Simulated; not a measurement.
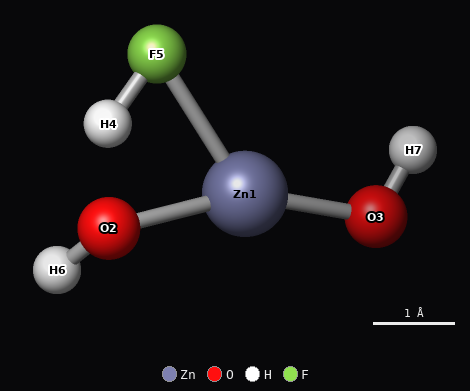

The structure as given in the input (ball-and-stick view, seen at a tilt; atoms are numbered from 1 in the order of the input). Sticks mark near contacts.

ZnH3O2F: molecular dynamics (part 1 of 3)

System: ZnH3O2F.
Method: RKS B3LYP-D4/def2-SVP.

It belongs to a series of runs on one base structure; here: dynamics from the highest image of the converged band. Figures and captions count atoms from 1; the log counts them from 0 in places.

Input
```yaml
crystal:
  periodic: [false, false, false]
  atoms:
    - { symbol: Zn, position_ang: [-0.13942, -0.10071, -0.46937] }
    - { symbol: O, position_ang: [0.060732, -0.997039, 1.192999] }
    - { symbol: O, position_ang: [-0.692336, 0.169299, -2.145064] }
    - { symbol: H, position_ang: [0.723766, 0.116835, 1.349765] }
    - { symbol: F, position_ang: [1.079156, 1.00468, 0.831347] }
    - { symbol: H, position_ang: [-0.701964, -1.178828, 1.755284] }
    - { symbol: H, position_ang: [-0.330035, 0.985762, -2.514861] }
basis:
  gaussian: { orbitals: def2-SVP }
hamiltonian:
  xc: b3lyp
  dispersion: d4
md:
  timestep: 0.5
  n_steps: 200
  ensemble: nve
  temperature: 300.0
  initial_velocities: maxwell_boltzmann
  seed: 11125
```

Run as:
```bash
dft run input.yaml --threads 2 --pin off --max-ram 3072MiB --backend cpu --events-out ev --progress --plain --runs-dir out
```

What the program printed
```
Engine: dft, x86_64-unknown-linux-gnu
Functional definition: B3LYP
  parameter a0 = 0.2
  parameter ax = 0.72
  parameter ac = 0.81
  exchange = (1 - a0 - ax)*slater_x + ax*b88_x + a0*exact_x
  correlation = (1 - ac)*vwn_rpa_c + ac*lyp_c
907 factors; integrals over basis functions are off by at most 3.1e-4 eV
mean field evaluation 1: about -55257.9258 eV, gradient 8.4e1 eV
mean field evaluation 2: about -55215.0533 eV, gradient 1.7e2 eV
mean field evaluation 4: about -55269.4014 eV, gradient 1.1e1 eV
mean field evaluation 8: about -55269.6519 eV, gradient 2.6e-1 eV
mean field evaluation 16: about -55269.6521 eV, gradient 1.8e-5 eV
mean field -55269.65210468 eV, -2031.1222517311 hartree, gradient 1.8e-5 eV, S^2 0.000000; 0 other end points of the search recorded, 0 dependent functions left out
the calculation of the forces begins
reference -55269.65233507 eV, -2031.1222601978 hartree; 29, 29 occupied and 59, 59 virtual orbitals, 907 factors
md step     0: t =     0.00 fs  T =   300.0 K  F+E_penalty+E_count = -55269.79060228 eV  E_kin = 0.193890 eV  conserved = -55269.59671228 eV  (27 SCF iters)
these checks for a lower state are left out or cut short: starts, cluster_reference, orbital_swaps, neighbouring_geometries, increment
907 factors; integrals over basis functions are off by at most 3.2e-4 eV
mean field -55269.64446061 eV, -2031.1219708170 hartree, gradient 1.8e-5 eV, S^2 0.000000; 0 other end points of the search recorded, 0 dependent functions left out
the calculation of the forces begins
reference -55269.64469024 eV, -2031.1219792556 hartree; 29, 29 occupied and 59, 59 virtual orbitals, 907 factors
md step     1: t =     0.50 fs  T =   288.4 K  F+E_penalty+E_count = -55269.78296616 eV  E_kin = 0.186418 eV  conserved = -55269.59654775 eV  (32 SCF iters)
[... from here on the SCF iterations and repeated set-up lines of each step are left out, up to the last step ...]
md step     2: t =     1.00 fs  T =   258.6 K  F+E_penalty+E_count = -55269.76305029 eV  E_kin = 0.167151 eV  conserved = -55269.59589951 eV  (32 SCF iters)
md step     3: t =     1.50 fs  T =   225.7 K  F+E_penalty+E_count = -55269.74099146 eV  E_kin = 0.145871 eV  conserved = -55269.59512039 eV  (32 SCF iters)
md step     4: t =     2.00 fs  T =   207.0 K  F+E_penalty+E_count = -55269.72856935 eV  E_kin = 0.133788 eV  conserved = -55269.59478086 eV  (31 SCF iters)
md step     5: t =     2.50 fs  T =   210.0 K  F+E_penalty+E_count = -55269.73085611 eV  E_kin = 0.135705 eV  conserved = -55269.59515068 eV  (31 SCF iters)
md step     6: t =     3.00 fs  T =   226.6 K  F+E_penalty+E_count = -55269.74234750 eV  E_kin = 0.146434 eV  conserved = -55269.59591346 eV  (31 SCF iters)
md step     7: t =     3.50 fs  T =   239.8 K  F+E_penalty+E_count = -55269.75150569 eV  E_kin = 0.155005 eV  conserved = -55269.59650058 eV  (31 SCF iters)
md step     8: t =     4.00 fs  T =   236.0 K  F+E_penalty+E_count = -55269.74910633 eV  E_kin = 0.152511 eV  conserved = -55269.59659582 eV  (31 SCF iters)
md step     9: t =     4.50 fs  T =   211.9 K  F+E_penalty+E_count = -55269.73321820 eV  E_kin = 0.136961 eV  conserved = -55269.59625767 eV  (32 SCF iters)
md step    10: t =     5.00 fs  T =   174.8 K  F+E_penalty+E_count = -55269.70867158 eV  E_kin = 0.112943 eV  conserved = -55269.59572890 eV  (32 SCF iters)
md step    11: t =     5.50 fs  T =   136.6 K  F+E_penalty+E_count = -55269.68350602 eV  E_kin = 0.088264 eV  conserved = -55269.59524252 eV  (31 SCF iters)
md step    12: t =     6.00 fs  T =   108.9 K  F+E_penalty+E_count = -55269.66530269 eV  E_kin = 0.070353 eV  conserved = -55269.59495000 eV  (31 SCF iters)
md step    13: t =     6.50 fs  T =    98.6 K  F+E_penalty+E_count = -55269.65867642 eV  E_kin = 0.063752 eV  conserved = -55269.59492435 eV  (25 SCF iters)
md step    14: t =     7.00 fs  T =   106.5 K  F+E_penalty+E_count = -55269.66401549 eV  E_kin = 0.068837 eV  conserved = -55269.59517880 eV  (25 SCF iters)
md step    15: t =     7.50 fs  T =   126.3 K  F+E_penalty+E_count = -55269.67728613 eV  E_kin = 0.081625 eV  conserved = -55269.59566125 eV  (31 SCF iters)
md step    16: t =     8.00 fs  T =   146.6 K  F+E_penalty+E_count = -55269.69098148 eV  E_kin = 0.094753 eV  conserved = -55269.59622823 eV  (32 SCF iters)
md step    17: t =     8.50 fs  T =   154.6 K  F+E_penalty+E_count = -55269.69654081 eV  E_kin = 0.099909 eV  conserved = -55269.59663185 eV  (28 SCF iters)
md step    18: t =     9.00 fs  T =   141.9 K  F+E_penalty+E_count = -55269.68828876 eV  E_kin = 0.091702 eV  conserved = -55269.59658701 eV  (32 SCF iters)
md step    19: t =     9.50 fs  T =   110.9 K  F+E_penalty+E_count = -55269.66764831 eV  E_kin = 0.071666 eV  conserved = -55269.59598215 eV  (32 SCF iters)
md step    20: t =    10.00 fs  T =    76.3 K  F+E_penalty+E_count = -55269.64441081 eV  E_kin = 0.049290 eV  conserved = -55269.59512033 eV  (31 SCF iters)
md step    21: t =    10.50 fs  T =    57.6 K  F+E_penalty+E_count = -55269.63182955 eV  E_kin = 0.037195 eV  conserved = -55269.59463464 eV  (25 SCF iters)
md step    22: t =    11.00 fs  T =    65.4 K  F+E_penalty+E_count = -55269.63723006 eV  E_kin = 0.042297 eV  conserved = -55269.59493271 eV  (23 SCF iters)
md step    23: t =    11.50 fs  T =    93.4 K  F+E_penalty+E_count = -55269.65613204 eV  E_kin = 0.060373 eV  conserved = -55269.59575940 eV  (32 SCF iters)
md step    24: t =    12.00 fs  T =   122.9 K  F+E_penalty+E_count = -55269.67590679 eV  E_kin = 0.079428 eV  conserved = -55269.59647923 eV  (31 SCF iters)
md step    25: t =    12.50 fs  T =   136.8 K  F+E_penalty+E_count = -55269.68510388 eV  E_kin = 0.088425 eV  conserved = -55269.59667928 eV  (32 SCF iters)
md step    26: t =    13.00 fs  T =   129.3 K  F+E_penalty+E_count = -55269.67991492 eV  E_kin = 0.083535 eV  conserved = -55269.59638016 eV  (32 SCF iters)
md step    27: t =    13.50 fs  T =   106.0 K  F+E_penalty+E_count = -55269.66431604 eV  E_kin = 0.068476 eV  conserved = -55269.59583971 eV  (32 SCF iters)
md step    28: t =    14.00 fs  T =    79.0 K  F+E_penalty+E_count = -55269.64636097 eV  E_kin = 0.051042 eV  conserved = -55269.59531884 eV  (31 SCF iters)
md step    29: t =    14.50 fs  T =    60.5 K  F+E_penalty+E_count = -55269.63409616 eV  E_kin = 0.039109 eV  conserved = -55269.59498681 eV  (25 SCF iters)
md step    30: t =    15.00 fs  T =    58.5 K  F+E_penalty+E_count = -55269.63274533 eV  E_kin = 0.037822 eV  conserved = -55269.59492359 eV  (25 SCF iters)
md step    31: t =    15.50 fs  T =    74.5 K  F+E_penalty+E_count = -55269.64330795 eV  E_kin = 0.048165 eV  conserved = -55269.59514304 eV  (26 SCF iters)
md step    32: t =    16.00 fs  T =   103.2 K  F+E_penalty+E_count = -55269.66231440 eV  E_kin = 0.066720 eV  conserved = -55269.59559484 eV  (32 SCF iters)
md step    33: t =    16.50 fs  T =   133.9 K  F+E_penalty+E_count = -55269.68271511 eV  E_kin = 0.086572 eV  conserved = -55269.59614344 eV  (32 SCF iters)
md step    34: t =    17.00 fs  T =   154.1 K  F+E_penalty+E_count = -55269.69615719 eV  E_kin = 0.099602 eV  conserved = -55269.59655543 eV  (32 SCF iters)
md step    35: t =    17.50 fs  T =   154.9 K  F+E_penalty+E_count = -55269.69669918 eV  E_kin = 0.100142 eV  conserved = -55269.59655754 eV  (32 SCF iters)
md step    36: t =    18.00 fs  T =   137.5 K  F+E_penalty+E_count = -55269.68487846 eV  E_kin = 0.088854 eV  conserved = -55269.59602488 eV  (27 SCF iters)
md step    37: t =    18.50 fs  T =   114.6 K  F+E_penalty+E_count = -55269.66924346 eV  E_kin = 0.074034 eV  conserved = -55269.59520971 eV  (32 SCF iters)
md step    38: t =    19.00 fs  T =   104.5 K  F+E_penalty+E_count = -55269.66224938 eV  E_kin = 0.067555 eV  conserved = -55269.59469453 eV  (31 SCF iters)
md step    39: t =    19.50 fs  T =   118.7 K  F+E_penalty+E_count = -55269.67162066 eV  E_kin = 0.076717 eV  conserved = -55269.59490400 eV  (32 SCF iters)
md step    40: t =    20.00 fs  T =   152.5 K  F+E_penalty+E_count = -55269.69423932 eV  E_kin = 0.098577 eV  conserved = -55269.59566190 eV  (32 SCF iters)
md step    41: t =    20.50 fs  T =   189.2 K  F+E_penalty+E_count = -55269.71866089 eV  E_kin = 0.122273 eV  conserved = -55269.59638777 eV  (32 SCF iters)
md step    42: t =    21.00 fs  T =   211.8 K  F+E_penalty+E_count = -55269.73357222 eV  E_kin = 0.136917 eV  conserved = -55269.59665476 eV  (31 SCF iters)
md step    43: t =    21.50 fs  T =   213.4 K  F+E_penalty+E_count = -55269.73435350 eV  E_kin = 0.137917 eV  conserved = -55269.59643687 eV  (30 SCF iters)
md step    44: t =    22.00 fs  T =   197.9 K  F+E_penalty+E_count = -55269.72386344 eV  E_kin = 0.127907 eV  conserved = -55269.59595667 eV  (31 SCF iters)
md step    45: t =    22.50 fs  T =   176.1 K  F+E_penalty+E_count = -55269.70928597 eV  E_kin = 0.113825 eV  conserved = -55269.59546107 eV  (32 SCF iters)
md step    46: t =    23.00 fs  T =   159.7 K  F+E_penalty+E_count = -55269.69830658 eV  E_kin = 0.103189 eV  conserved = -55269.59511721 eV  (32 SCF iters)
md step    47: t =    23.50 fs  T =   156.8 K  F+E_penalty+E_count = -55269.69635921 eV  E_kin = 0.101351 eV  conserved = -55269.59500805 eV  (32 SCF iters)
md step    48: t =    24.00 fs  T =   170.2 K  F+E_penalty+E_count = -55269.70518279 eV  E_kin = 0.110027 eV  conserved = -55269.59515599 eV  (32 SCF iters)
md step    49: t =    24.50 fs  T =   196.3 K  F+E_penalty+E_count = -55269.72241968 eV  E_kin = 0.126888 eV  conserved = -55269.59553194 eV  (31 SCF iters)
md step    50: t =    25.00 fs  T =   226.0 K  F+E_penalty+E_count = -55269.74213496 eV  E_kin = 0.146093 eV  conserved = -55269.59604237 eV  (32 SCF iters)
md step    51: t =    25.50 fs  T =   247.4 K  F+E_penalty+E_count = -55269.75642043 eV  E_kin = 0.159910 eV  conserved = -55269.59651000 eV  (32 SCF iters)
md step    52: t =    26.00 fs  T =   250.0 K  F+E_penalty+E_count = -55269.75827730 eV  E_kin = 0.161584 eV  conserved = -55269.59669351 eV  (32 SCF iters)
md step    53: t =    26.50 fs  T =   230.4 K  F+E_penalty+E_count = -55269.74533432 eV  E_kin = 0.148934 eV  conserved = -55269.59640009 eV  (31 SCF iters)
md step    54: t =    27.00 fs  T =   196.3 K  F+E_penalty+E_count = -55269.72255492 eV  E_kin = 0.126864 eV  conserved = -55269.59569078 eV  (28 SCF iters)
md step    55: t =    27.50 fs  T =   164.0 K  F+E_penalty+E_count = -55269.70098321 eV  E_kin = 0.106000 eV  conserved = -55269.59498302 eV  (32 SCF iters)
md step    56: t =    28.00 fs  T =   149.4 K  F+E_penalty+E_count = -55269.69136592 eV  E_kin = 0.096574 eV  conserved = -55269.59479193 eV  (32 SCF iters)
md step    57: t =    28.50 fs  T =   156.8 K  F+E_penalty+E_count = -55269.69661670 eV  E_kin = 0.101369 eV  conserved = -55269.59524803 eV  (32 SCF iters)
md step    58: t =    29.00 fs  T =   176.3 K  F+E_penalty+E_count = -55269.70990051 eV  E_kin = 0.113931 eV  conserved = -55269.59596921 eV  (32 SCF iters)
md step    59: t =    29.50 fs  T =   191.4 K  F+E_penalty+E_count = -55269.72013847 eV  E_kin = 0.123686 eV  conserved = -55269.59645205 eV  (32 SCF iters)
md step    60: t =    30.00 fs  T =   190.4 K  F+E_penalty+E_count = -55269.71950163 eV  E_kin = 0.123025 eV  conserved = -55269.59647621 eV  (31 SCF iters)
md step    61: t =    30.50 fs  T =   171.6 K  F+E_penalty+E_count = -55269.70702678 eV  E_kin = 0.110890 eV  conserved = -55269.59613644 eV  (32 SCF iters)
md step    62: t =    31.00 fs  T =   142.1 K  F+E_penalty+E_count = -55269.68751264 eV  E_kin = 0.091858 eV  conserved = -55269.59565456 eV  (32 SCF iters)
md step    63: t =    31.50 fs  T =   113.0 K  F+E_penalty+E_count = -55269.66824642 eV  E_kin = 0.073022 eV  conserved = -55269.59522429 eV  (32 SCF iters)
md step    64: t =    32.00 fs  T =    94.3 K  F+E_penalty+E_count = -55269.65591816 eV  E_kin = 0.060952 eV  conserved = -55269.59496652 eV  (32 SCF iters)
md step    65: t =    32.50 fs  T =    92.3 K  F+E_penalty+E_count = -55269.65459651 eV  E_kin = 0.059659 eV  conserved = -55269.59493782 eV  (32 SCF iters)
md step    66: t =    33.00 fs  T =   107.7 K  F+E_penalty+E_count = -55269.66474122 eV  E_kin = 0.069595 eV  conserved = -55269.59514671 eV  (32 SCF iters)
md step    67: t =    33.50 fs  T =   135.4 K  F+E_penalty+E_count = -55269.68306478 eV  E_kin = 0.087513 eV  conserved = -55269.59555194 eV  (32 SCF iters)
md step    68: t =    34.00 fs  T =   165.9 K  F+E_penalty+E_count = -55269.70327200 eV  E_kin = 0.107227 eV  conserved = -55269.59604462 eV  (31 SCF iters)
md step    69: t =    34.50 fs  T =   187.9 K  F+E_penalty+E_count = -55269.71790537 eV  E_kin = 0.121471 eV  conserved = -55269.59643466 eV  (32 SCF iters)
md step    70: t =    35.00 fs  T =   193.2 K  F+E_penalty+E_count = -55269.72138538 eV  E_kin = 0.124895 eV  conserved = -55269.59649032 eV  (32 SCF iters)
md step    71: t =    35.50 fs  T =   181.7 K  F+E_penalty+E_count = -55269.71348888 eV  E_kin = 0.117410 eV  conserved = -55269.59607881 eV  (32 SCF iters)
md step    72: t =    36.00 fs  T =   163.5 K  F+E_penalty+E_count = -55269.70106132 eV  E_kin = 0.105698 eV  conserved = -55269.59536311 eV  (27 SCF iters)
md step    73: t =    36.50 fs  T =   155.4 K  F+E_penalty+E_count = -55269.69522858 eV  E_kin = 0.100408 eV  conserved = -55269.59482047 eV  (32 SCF iters)
md step    74: t =    37.00 fs  T =   169.1 K  F+E_penalty+E_count = -55269.70420763 eV  E_kin = 0.109319 eV  conserved = -55269.59488908 eV  (32 SCF iters)
md step    75: t =    37.50 fs  T =   203.3 K  F+E_penalty+E_count = -55269.72695394 eV  E_kin = 0.131421 eV  conserved = -55269.59553324 eV  (32 SCF iters)
md step    76: t =    38.00 fs  T =   243.6 K  F+E_penalty+E_count = -55269.75369204 eV  E_kin = 0.157414 eV  conserved = -55269.59627819 eV  (31 SCF iters)
md step    77: t =    38.50 fs  T =   272.6 K  F+E_penalty+E_count = -55269.77284123 eV  E_kin = 0.176173 eV  conserved = -55269.59666818 eV  (32 SCF iters)
md step    78: t =    39.00 fs  T =   280.6 K  F+E_penalty+E_count = -55269.77793376 eV  E_kin = 0.181354 eV  conserved = -55269.59657948 eV  (32 SCF iters)
md step    79: t =    39.50 fs  T =   268.7 K  F+E_penalty+E_count = -55269.76981266 eV  E_kin = 0.173647 eV  conserved = -55269.59616603 eV  (32 SCF iters)
md step    80: t =    40.00 fs  T =   245.9 K  F+E_penalty+E_count = -55269.75455538 eV  E_kin = 0.158895 eV  conserved = -55269.59566044 eV  (32 SCF iters)
md step    81: t =    40.50 fs  T =   223.9 K  F+E_penalty+E_count = -55269.73993865 eV  E_kin = 0.144692 eV  conserved = -55269.59524704 eV  (32 SCF iters)
md step    82: t =    41.00 fs  T =   212.6 K  F+E_penalty+E_count = -55269.73246178 eV  E_kin = 0.137428 eV  conserved = -55269.59503328 eV  (32 SCF iters)
md step    83: t =    41.50 fs  T =   217.3 K  F+E_penalty+E_count = -55269.73552035 eV  E_kin = 0.140456 eV  conserved = -55269.59506476 eV  (32 SCF iters)
md step    84: t =    42.00 fs  T =   237.2 K  F+E_penalty+E_count = -55269.74861249 eV  E_kin = 0.153275 eV  conserved = -55269.59533700 eV  (32 SCF iters)
md step    85: t =    42.50 fs  T =   265.6 K  F+E_penalty+E_count = -55269.76743622 eV  E_kin = 0.171648 eV  conserved = -55269.59578814 eV  (32 SCF iters)
md step    86: t =    43.00 fs  T =   292.0 K  F+E_penalty+E_count = -55269.78498310 eV  E_kin = 0.188706 eV  conserved = -55269.59627690 eV  (32 SCF iters)
md step    87: t =    43.50 fs  T =   305.3 K  F+E_penalty+E_count = -55269.79389428 eV  E_kin = 0.197317 eV  conserved = -55269.59657698 eV  (32 SCF iters)
md step    88: t =    44.00 fs  T =   299.5 K  F+E_penalty+E_count = -55269.79001209 eV  E_kin = 0.193561 eV  conserved = -55269.59645096 eV  (31 SCF iters)
md step    89: t =    44.50 fs  T =   278.5 K  F+E_penalty+E_count = -55269.77584480 eV  E_kin = 0.180003 eV  conserved = -55269.59584131 eV  (28 SCF iters)
md step    90: t =    45.00 fs  T =   256.9 K  F+E_penalty+E_count = -55269.76107096 eV  E_kin = 0.166011 eV  conserved = -55269.59506006 eV  (32 SCF iters)
md step    91: t =    45.50 fs  T =   252.1 K  F+E_penalty+E_count = -55269.75759975 eV  E_kin = 0.162928 eV  conserved = -55269.59467149 eV  (31 SCF iters)
md step    92: t =    46.00 fs  T =   272.7 K  F+E_penalty+E_count = -55269.77125407 eV  E_kin = 0.176257 eV  conserved = -55269.59499673 eV  (32 SCF iters)
md step    93: t =    46.50 fs  T =   311.6 K  F+E_penalty+E_count = -55269.79714742 eV  E_kin = 0.201372 eV  conserved = -55269.59577540 eV  (32 SCF iters)
md step    94: t =    47.00 fs  T =   351.2 K  F+E_penalty+E_count = -55269.82342479 eV  E_kin = 0.226985 eV  conserved = -55269.59643985 eV  (32 SCF iters)
md step    95: t =    47.50 fs  T =   375.9 K  F+E_penalty+E_count = -55269.83959222 eV  E_kin = 0.242962 eV  conserved = -55269.59663069 eV  (32 SCF iters, 3 dispersion substeps)
```

The B3LYP-D4/def2-SVP dynamics run behind this (7 atoms in its input) took 4.2 min of wall time on 2 threads of Intel Xeon 6975P-C (Granite Rapids), with a peak memory of 0.2 GiB. The host was shared, so the time is rough. The program was a development build.
